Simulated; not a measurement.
## SnS2 monolayer (2H) under biaxial strain in the plane of the sheet

Aim: how do the optical modes of SnS2 monolayer (2H) shift and split under this strain?

Main program and level: unnamed code; DFT PBE, scalar-relativistic, plane waves, PAW; PAW set soft_1.

## (1) The structure

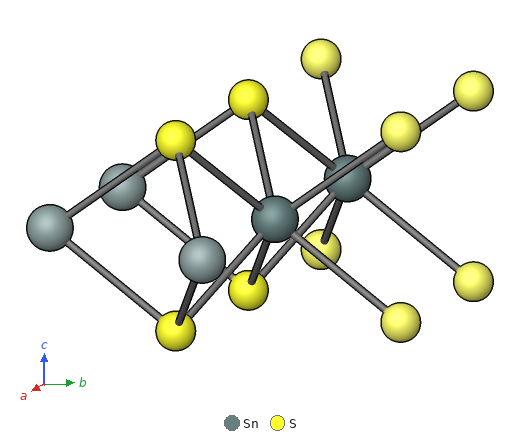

The cell as given, slightly off an axis (tin teal, sulfur yellow). 2×1×1 cells are drawn. Some periodic images of atoms are drawn too.

The cell holds 3 atoms: 1 Sn and 2 S. Its edges and angles: a = 3.670 Å, b = 3.670 Å, c = 30.000 Å, α = 90.0°, β = 90.0°, γ = 120.0°. Vacuum lies along c. The height across the vacuum is the one that the program set for its solve, not the one typed.

## (2) A rough relaxation first

The start is far from rest, so a relaxation with loose tolerances brings it close first. The program lengthens the typed cell of 20.0 Å along the normal to 30.0 Å, as its cut-off of the electrostatics needs, and moves no atom.

input.yaml

```yaml
crystal:
  lattice:
    - [3.67, 0.0, 0.0]
    - [-1.835, 3.17831, 0.0]
    - [0.0, 0.0, 20.0]
  atoms:
    - { symbol: Sn, position: [0.333333, 0.666667, 0.5] }
    - { symbol: S, position: [0.666667, 0.333333, 0.5775] }
    - { symbol: S, position: [0.666667, 0.333333, 0.4225] }
  periodic: [true, true, false]
kpoints:
  mp_grid: { grid: [6, 6, 1] }
hamiltonian:
  xc: pbe
  pseudopotentials: { kind: paw, paw: { folder: soft_1 } }
scf:
  occupations: { method: gaussian, width: 0.1 }
output:
  forces: true
  stress: true
  eigenvalues: true
relax:
  adjacent_minimum: "off"
  f_tol: 0.05
  max_steps: 80
  cell: { stress_2d_tol: 0.02 }
```

Run with:

```
$ dft run input.yaml --threads 4 --pin off --max-ram 16384MiB --backend cpu --events-out ev --progress --plain --runs-dir out
```

Numbers of over 12 decimals in the logs are rounded to 6 here.

The log of the run:

```text
[...]
F+E_penalty+E_count = -7828.68936915 eV   max|allowed force component| = 1.741e-3 eV/Å   (the final SCF, on the basis selected at the relaxed cell)
  cell:  # Å, volume = 339.7359 Å³
    - [3.616136, 0, 0]
    - [-1.808068, 3.131666, 0]
    - [0, 0, 30.0]
  atoms:
    - { symbol: Sn, position: [0.333333, 0.666667, 0.333333] }
    - { symbol: S, position: [0.666667, 0.333333, 0.387185] }
    - { symbol: S, position: [0.666667, 0.333333, 0.279481] }
[key lines of the parts left out:]
SCF converged after 7 iterations
Free energy (F): -7828.689369 eV
Fermi energy:    -6.035925 eV
P = ½ c Tr σ = -0.0037 N/m
```

Wall time 11 s (4 threads of Arm Neoverse V1, shared host); peak memory 0.55 GiB; 42 s of CPU time.

Step by step:

| step | energy less that of the first step (eV) | largest force component (eV/Å) | volume (Å³) |
| --- | --- | --- | --- |
| 1 | 0.0000 | 0.9538 | 349.93 |
| 2 | 0.1368 | 1.5252 | 337.37 |
| 3 | -0.0695 | 0.1926 | 342.63 |
| 4 | -0.0729 | 0.0449 | 341.60 |
| 5 | -0.0736 | 0.0082 | 340.07 |
| 6 | -0.0736 | 0.0017 | 339.74 |
| 7* | -0.0735 | 0.0017 | 339.74 |

Relaxation steps marked * repeat the geometry before them on a plane-wave basis chosen anew for their cell, so energy and pressure can jump there. Relaxation step 2 was tried and not accepted.

The run keeps the 12 symmetry operations that it works with, so distortions that break them were not tested.

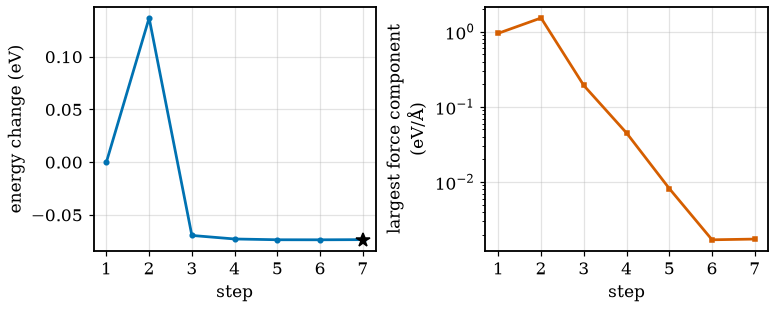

Energy and largest force along the relaxation. Stars mark steps on a basis chosen anew.

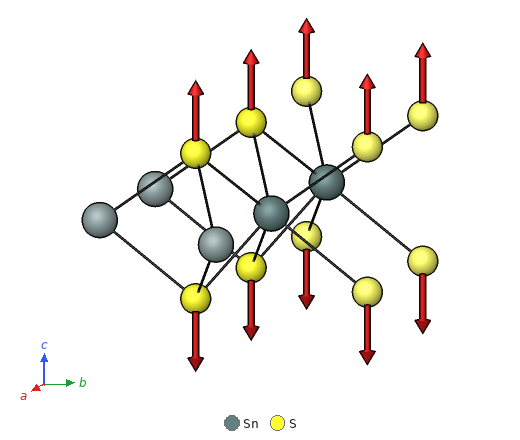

Displacements in the relaxation, exaggerated, measured against the changing cell; the longest in the cell stands for 0.07 Å. 2×1×1 cells are drawn. Some periodic images of atoms are drawn too.

| cell as run | before | after | change |
| --- | --- | --- | --- |
| a (Å) | 3.670 | 3.616 | -1.5 % |
| b (Å) | 3.670 | 3.616 | -1.5 % |

The atoms that moved most (Å, along periodic axes as changes of fractional coordinates times the final cell, across vacuum about the mean position):

| atom | dx | dy | dz | length |
| --- | --- | --- | --- | --- |
| S2 | 0.000 | 0.000 | 0.066 | 0.066 |
| S3 | 0.000 | 0.000 | -0.066 | 0.066 |

The relaxed structure:

```
Sn S
1.0
     3.61614    0.00000    0.00000
    -1.80807    3.13167    0.00000
     0.00000    0.00000   30.00000
Sn S
1 2
Cartesian
  0.0000 2.0878 10.0000
  1.8081 1.0439 11.6156
  1.8081 1.0439 8.3844
```

Numbers from this step:

```yaml
gap_on_the_k_mesh: 0.7806 eV
area_per_atom: 3.775 Å²
```

The relaxation ends with a largest force component of 0.0017 eV/Å.

## (3) Relaxation

The cell and atoms are relaxed, since residual forces and stress would shift the frequencies.

input.yaml

```yaml
crystal:
  lattice:
    - [3.6161360097, 0.0, 0.0]
    - [-1.8080680049, 3.1316656479, 0.0]
    - [0.0, 0.0, 30.0]
  atoms:
    - { symbol: Sn, position: [0.3333333333, 0.6666666667, 0.3333333333] }
    - { symbol: S, position: [0.6666666667, 0.3333333333, 0.3871853485] }
    - { symbol: S, position: [0.6666666667, 0.3333333333, 0.2794813181] }
  periodic: [true, true, false]
kpoints:
  mp_grid: { grid: [9, 9, 1] }
hamiltonian:
  xc: pbe
  pseudopotentials: { kind: paw, paw: { folder: soft_1 } }
scf:
  occupations: { method: gaussian, width: 0.02 }
output:
  forces: true
  stress: true
  eigenvalues: true
  write_density: true
  write_potential: true
  elf: true
  volumetric_format: npy
relax:
  adjacent_minimum: "off"
  f_tol: 0.005
  max_steps: 80
  cell: { stress_2d_tol: 0.02 }
```

The log of the run:

```text
[...]
Crystal: 3 atoms, lattice volume = 339.736 Å³
Basis set: ecut = 420 eV, 6569 PW (Γ), exchange–correlation on 50×50×432 points (8 copies of the dense FFT grid, shifted against one another)
Bands: 17, of which v1, the nominal top of the filled ones, is band 13 counted from 1 (12 counted from 0)
Symmetry: 12 space group operations
[...]
k-points: 12 of 81 (time reversal used)
[...]
SCF iter   1: F=—  HF=-7829.348833 eV  |F-HF|=—  |Δ(HF+E_count)|=         —  Δρ=1.87e-2  dr2=2.27e0  ethr=3.10e-3  ⟨swp⟩=17.1  Hψ=2217  notcnv=0
[...]
SCF iter   9: F=-7828.700754 eV  HF=-7828.700754 eV  |F-HF|=5.73e-8  |Δ(HF+E_count)|=   2.82e-7  Δρ=3.87e-6  dr2=4.68e-8  ethr=3.85e-10  ⟨swp⟩=19.1  Hψ=2453  notcnv=0
SCF 1 converged in 9 iterations: F = -7828.700754 eV  dr2 = 4.68e-8
[...]
relax step   1: F+E_penalty+E_count = -7828.70075358 eV  Δ(F+E_penalty+E_count) = +0.000e0 eV  max|allowed force component| = 1.555e-3 eV/Å  Δτ_max = 0.0000 Å  P = -0.045 N/m  Ω = 339.736 Å³  fix = [c, alpha, beta]  reactions: c -0.000 N/m  (9 SCF iters, dr2 threshold 1.00e-7 eV, accepted)
Crystal: 3 atoms, lattice volume = 339.332 Å³
[...]
SCF iter   6: F=-7828.700748 eV  HF=-7828.700748 eV  |F-HF|=3.38e-10  |Δ(HF+E_count)|=  7.78e-10  Δρ=2.94e-7  dr2=3.47e-10  ethr=1.11e-11  ⟨swp⟩=14.2  Hψ=1856  notcnv=0
SCF 2 converged in 6 iterations: F = -7828.700748 eV  dr2 = 3.47e-10
relax step   2: F+E_penalty+E_count = -7828.70074841 eV  Δ(F+E_penalty+E_count) = +5.173e-6 eV  max|allowed force component| = 1.787e-2 eV/Å  Δτ_max = 0.0015 Å  P = +0.012 N/m  Ω = 339.332 Å³  energy of the carried Pulay correction = +6.098e-6 eV  fix = [c, alpha, beta]  (6 SCF iters, dr2 threshold 2.87e-9 eV, rejected (line search))
Crystal: 3 atoms, lattice volume = 339.540 Å³
[...]
SCF iter   7: F=-7828.700769 eV  HF=-7828.700769 eV  |F-HF|=2.00e-11  |Δ(HF+E_count)|=  9.09e-13  Δρ=1.79e-8  dr2=1.40e-12  ethr=1.00e-12  ⟨swp⟩=11.9  Hψ=1624  notcnv=0
SCF 3 converged in 7 iterations: F = -7828.700769 eV  dr2 = 1.40e-12
relax step   3: F+E_penalty+E_count = -7828.70076869 eV  Δ(F+E_penalty+E_count) = -1.510e-5 eV  max|allowed force component| = 1.504e-3 eV/Å  Δτ_max = 0.0001 Å  P = -0.013 N/m  Ω = 339.540 Å³  energy of the carried Pulay correction = +2.956e-6 eV  fix = [c, alpha, beta]  reactions: c -0.000 N/m  (7 SCF iters, accepted)
[...]
SCF iter  11: F=-7828.700766 eV  HF=-7828.700766 eV  |F-HF|=2.73e-11  |Δ(HF+E_count)|=  4.55e-12  Δρ=1.04e-8  dr2=1.07e-12  ethr=1.00e-12  ⟨swp⟩=6.8  Hψ=901  notcnv=0
SCF 4 converged in 11 iterations: F = -7828.700766 eV  dr2 = 1.07e-12
relax step   4: F+E_penalty+E_count = -7828.70076572 eV  Δ(F+E_penalty+E_count) = +2.966e-6 eV  max|allowed force component| = 1.504e-3 eV/Å  Δτ_max = 0.0000 Å  P = -0.013 N/m  Ω = 339.540 Å³  fix = [c, alpha, beta]  reactions: c -0.000 N/m  stress off target by 1.30e-2 N/m on what of the cell is left free  SCF on the basis re-selected at this cell (its energy is not comparable with the rows above)  (11 SCF iters)
[...]
SCF converged after 11 iterations
Free energy (F): -7828.700766 eV
[...]
Internal energy: -7828.700766 eV  (E = F + TS)
E sigma→0 (E₀):  -7828.700766 eV
Fermi energy:    -6.001108 eV
[...]
--- Forces (eV/Å), atoms counted from 1 ---
  atom   1  Sn    -0.00000000    -0.00000000    -0.00000000
  atom   2  S      0.00000000    -0.00000000     0.00150418
  atom   3  S      0.00000000    -0.00000000    -0.00150418
  max |Σ_I F_I| component: 1.11e-16 eV/Å
--- 2D stress c σ (N/m, compression-positive) ---
       -0.013035       0.000000       0.000000
        0.000000      -0.013035      -0.000000
        0.000000      -0.000000      -0.000000
  P = ½ c Tr σ = -0.0130 N/m
--- Band table (eV; the first three rows and the last of 12) ---
  k-point 0: bands = [... 9 lower, -7.1950, -7.1950, -6.4276, -6.4276, -5.3309, -1.8523, -1.3877, -1.3877]
  k-point 1: bands = [... 9 lower, -7.8287, -7.4165, -6.9874, -6.5098, -4.7394, -1.9434, -1.2907, -1.1397]
  k-point 2: bands = [... 9 lower, -8.4812, -7.8972, -7.2969, -6.7046, -4.5510, -2.6626, -0.7517, -0.7318]
  k-point 11: bands = [... 9 lower, -9.9444, -9.5569, -8.5772, -6.5753, -4.8069, -3.4659, 0.2633, 0.5294]
--- Relaxed structure (3 steps of the walk, 2 accepted, 1 SCFs on fresh bases) ---
[...]
cell:  # Å, volume = 339.5400 Å³
    - [3.615093, 2.885913993813476e-11, 0]
    - [-1.807547, 3.130763, 0]
    - [0, 0, 30.0]
  atoms:
    - { symbol: Sn, position: [0.333333, 0.666667, 0.333333] }
    - { symbol: S, position: [0.666667, 0.333333, 0.387189] }
    - { symbol: S, position: [0.666667, 0.333333, 0.279478] }
```

The job ended after 12 s (4 threads; peak memory 0.58 GiB).

Little changed from the start: no atom moved by 0.005 Å and no cell edge by 0.1 %.

Numbers from this step:

```
gap on the k-mesh : 0.8536 eV
area per atom     : 3.773 Å²
```

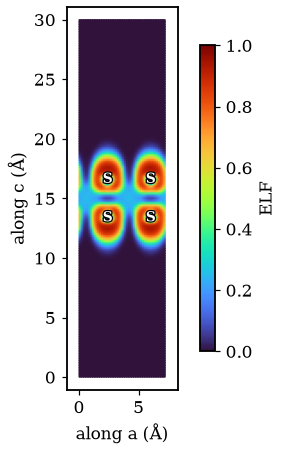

ELF in the ac plane at fractional y = 0.333, with atoms of S within 0.2 Å of it. It is the smooth field of the valence electrons, not physical close to the nuclei.

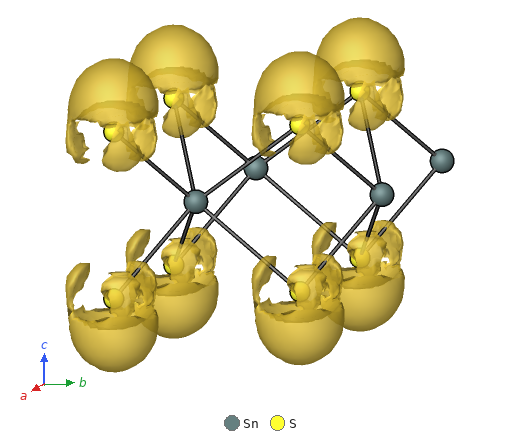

Surface of ELF = 0.85. 2×2×1 cells are drawn.

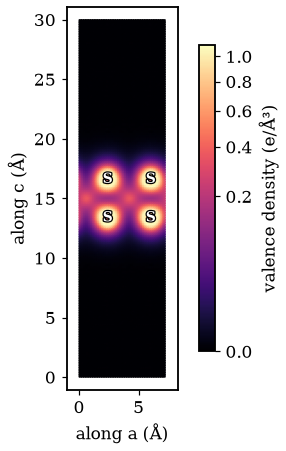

Valence density in the ac plane at fractional y = 0.333, with atoms of S within 0.2 Å of it. It is the smooth field of the valence electrons, not physical close to the nuclei. The colour scale is stretched toward low values.

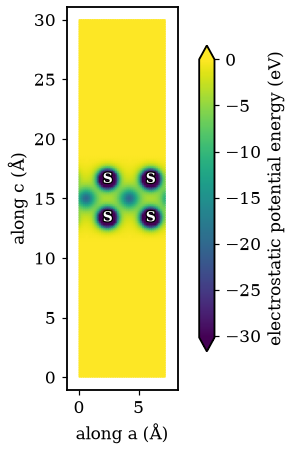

Electrostatic potential energy in the ac plane at fractional y = 0.333, with atoms of S within 0.2 Å of it. With pseudopotentials it is smooth inside the atoms' cores, unlike the true potential.

## (4) Tight relaxation

Phonons need small forces and stress, so the relaxation is finished with tight tolerances on 9×9×1 k points.

input.yaml, the sections that differ from step 3:

```yaml
crystal:
  lattice:
    - [3.6150934786, 0.0, 0.0]
    - [-1.8075467393, 3.1307627895, 0.0]
    - [0.0, 0.0, 30.0]
  atoms:
    - { symbol: Sn, position: [0.3333333333, 0.6666666667, 0.3333333333] }
    - { symbol: S, position: [0.6666666667, 0.3333333333, 0.3871887067] }
    - { symbol: S, position: [0.6666666667, 0.3333333333, 0.27947796] }
  periodic: [true, true, false]
scf:
  occupations: { method: fixed }
relax:
  adjacent_minimum: "off"
  f_tol: 0.001
  max_steps: 60
  cell: { stress_2d_tol: 0.002 }
# kpoints, hamiltonian, output: as in step 3
```

The log of the run:

```text
[...]
Crystal: 3 atoms, lattice volume = 339.540 Å³
Basis set: ecut = 420 eV, 6569 PW (Γ), exchange–correlation on 50×50×432 points (8 copies of the dense FFT grid, shifted against one another)
Bands: 17, of which v1, the nominal top of the filled ones, is band 13 counted from 1 (12 counted from 0)
Symmetry: 12 space group operations
[...]
k-points: 12 of 81 (time reversal used)
[...]
--- Relaxed structure (4 steps of the walk, 3 accepted, 1 SCFs on fresh bases) ---
[...]
cell:  # Å, volume = 339.4630 Å³
    - [3.614684, 0.0, 0.0]
    - [-1.807342, 3.130408, 0.0]
    - [0.0, 0.0, 30.0]
  atoms:
    - { symbol: Sn, position: [0.333333, 0.666667, 0.333333] }
    - { symbol: S, position: [0.666667, 0.333333, 0.387194] }
    - { symbol: S, position: [0.666667, 0.333333, 0.279473] }
[key lines of the parts left out:]
SCF converged after 10 iterations
Free energy (F): -7828.700767 eV
Fermi energy:    -6.426500 eV
P = ½ c Tr σ = -0.0013 N/m
```

Wall time 15 s (4 threads); peak memory 0.58 GiB; 54 s of CPU time.

Little changed from the start: no atom moved by 0.005 Å and no cell edge by 0.1 %.

This step gave:

```yaml
gap_on_the_k_mesh: 0.8530 eV
area_per_atom: 3.772 Å²
```

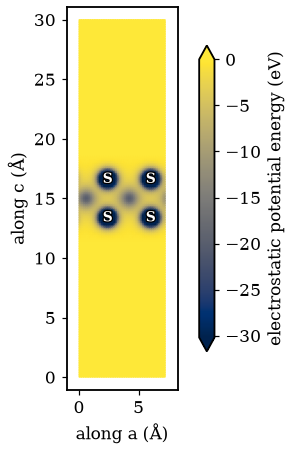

Electrostatic potential energy in the ac plane at fractional y = 0.333, with atoms of S within 0.2 Å of it. With pseudopotentials it is smooth inside the atoms' cores, unlike the true potential.

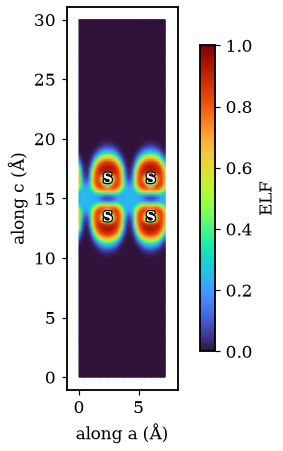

ELF in the ac plane at fractional y = 0.333, with atoms of S within 0.2 Å of it. It is the smooth field of the valence electrons, not physical close to the nuclei.

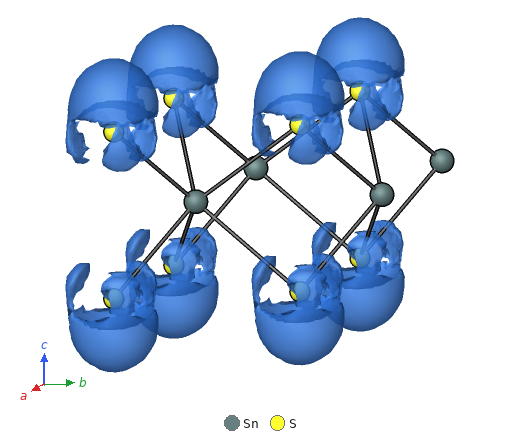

Surface of ELF = 0.85. 2×2×1 cells are drawn.

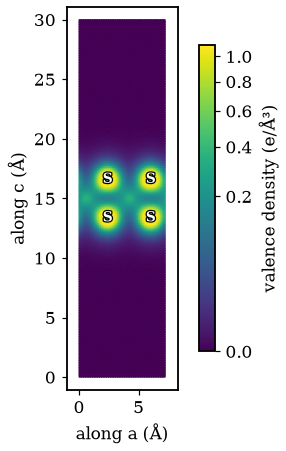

Valence density in the ac plane at fractional y = 0.333, with atoms of S within 0.2 Å of it. It is the smooth field of the valence electrons, not physical close to the nuclei. The colour scale is stretched toward low values.

The largest force component left is 0.19 meV/Å, within the tolerances set.

## (5) Modes at rest

Phonons follow from the second derivative of the energy, found here by linear response.

The modes at rest are the reference of the series.

input.yaml, the sections that differ from step 4:

```yaml
crystal:
  lattice:
    - [3.6146835412, 0.0, 0.0]
    - [-1.8073417706, 3.1304077733, 0.0]
    - [0.0, 0.0, 30.0]
  atoms:
    - { symbol: Sn, position: [0.3333333333, 0.6666666667, 0.3333333333] }
    - { symbol: S, position: [0.6666666667, 0.3333333333, 0.3871938673] }
    - { symbol: S, position: [0.6666666667, 0.3333333333, 0.2794727994] }
  periodic: [true, true, false]
output:
  eigenvalues: true
phonons:
  method: dfpt
# kpoints, hamiltonian, scf: as in step 4
# relax: removed
```

The log of the run:

```text
[...]
Crystal: 3 atoms, lattice volume = 339.463 Å³
Basis set: ecut = 420 eV, 6569 PW (Γ), exchange–correlation on 50×50×432 points (8 copies of the dense FFT grid, shifted against one another)
Bands: 17, of which v1, the nominal top of the filled ones, is band 13 counted from 1 (12 counted from 0)
Symmetry: 12 space group operations
k-points: 25 of 81 (irreducible under 2 space group operations, time reversal used)
[...]
SCF iter   1: F=—  HF=-7829.347585 eV  |F-HF|=—  |Δ(HF+E_count)|=         —  Δρ=1.86e-2  dr2=2.25e0  ethr=3.10e-3  ⟨swp⟩=8.4  Hψ=2706  notcnv=0  defer=49
[...]
SCF iter  10: F=-7828.700767 eV  HF=-7828.700767 eV  |F-HF|=1.00e-11  |Δ(HF+E_count)|=  6.28e-11  Δρ=4.43e-8  dr2=4.10e-12  ethr=1.00e-12  ⟨swp⟩=22.4  Hψ=5510  notcnv=0
SCF 1 converged in 10 iterations: F = -7828.700767 eV  dr2 = 4.10e-12
[...]
DFPT response loops at Γ: preconditioner auto → none (the input reference at scf.mixing.eps_inf says where Resta's filter doesn't serve); β = 0.50; Broyden in place of MSR1
SCF converged after 10 iterations
Free energy (F): -7828.700767 eV
[...]
Internal energy: -7828.700767 eV  (E = F + TS)
E sigma→0 (E₀):  -7828.700767 eV
Fermi energy:    -6.426501 eV
[...]
--- Band table (eV; the first three rows and the last of 25) ---
  k-point 0: bands = [... 9 lower, -7.1935, -7.1935, -6.4265, -6.4265, -5.3289, -1.8501, -1.3855, -1.3855]
  k-point 1: bands = [... 9 lower, -7.8296, -7.4150, -6.9867, -6.5087, -4.7375, -1.9417, -1.2885, -1.1376]
  k-point 2: bands = [... 9 lower, -8.4810, -7.8958, -7.2976, -6.7036, -4.5493, -2.6619, -0.7500, -0.7299]
  k-point 24: bands = [... 9 lower, -9.6740, -9.6579, -7.7287, -6.8245, -4.6487, -2.8160, -0.8731, -0.1523]
--- Phonons (Γ-DFPT): 4 representative perturbations + reference, on 25 of 81 k-points (Σ response iterations 19) ---
  k mesh reduced under 2 symmetry operations, with k and −k counted as one. Each operation leaves every solved perturbation unchanged. A smaller set is not used because it would not reduce the number of displacements times k-points to solve
  ASR residual: 4.358e-5 → 0.000e0 eV/Å²; symmetrization residual: 1.285e-5 eV/Å²
  ASR residual per site (eV/Å²): 4.36e-5 4.05e-5 4.05e-5
  Γ frequencies (cm⁻¹): -119.26 -119.26 0.00 0.00 0.00 184.60 184.60 334.97 350.07
  non-analytic LO–TO correction: not included (Born effective charges unavailable; polar crystals: no LO–TO splitting at Γ)
```

Elapsed: 29 s, on 4 threads; peak memory 0.98 GiB; 1.8 min of CPU time.

Reading the cycles: dr2 is the Hartree energy of the density residual (eV), the measure of convergence; HF is the Harris–Foulkes estimate of the energy, which meets the free energy F at convergence.

Numbers from this step:

```
sum-rule residual before enforcement                    : 4.36e-5 eV/Å²
point group                                             : -6m2
highest optical mode at the zone centre (no LO-TO term) : 350.1 cm⁻¹
lowest optical zone-centre mode                         : -119.3 cm⁻¹
```

Without the LO-TO term. Patterns of degenerate modes are one choice out of their space. Modes at Γ, with each element's share of the kinetic energy (negative means imaginary):

| mode | frequency (cm⁻¹) | symmetry | Sn % | S % |
| --- | --- | --- | --- | --- |
| 1 | -119.3 | E'' | 0 | 100 |
| 2 | -119.3 | E'' | 0 | 100 |
| 3 | 0.0 | acoustic | 65 | 35 |
| 4 | 0.0 | acoustic | 65 | 35 |
| 5 | 0.0 | acoustic | 65 | 35 |
| 6 | 184.6 | E' | 35 | 65 |
| 7 | 184.6 | E' | 35 | 65 |
| 8 | 335.0 | A2'' | 35 | 65 |
| 9 | 350.1 | A1' | 0 | 100 |

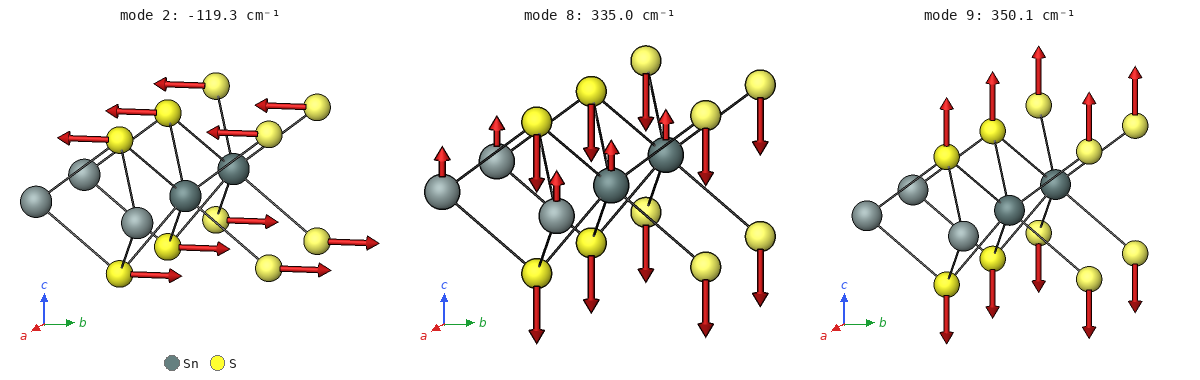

Displacement patterns of modes 2, 8 and 9 at Γ; arrows are exaggerated. 2×1×1 cells are drawn. Some periodic images of atoms are drawn too.

Before it was imposed, the acoustic sum rule was missed by 4.4e-5 eV/Å². Small misses are needed for a sound result but don't prove that mesh and cutoff are converged. The lowest optical mode is imaginary, 119.3i cm⁻¹, so the energy falls along it.

(Continued in part 2 of 2.)

[Logs are printed without paths, hosts, clocks, repeated set-up lines and the standing remarks that a program may print on its own settings, such as how far it seeks lower states.]

[Hosts, paths, dates, database ids (printed as entryN), source tags and the programs' standing remarks are cut or masked in the printed files.]
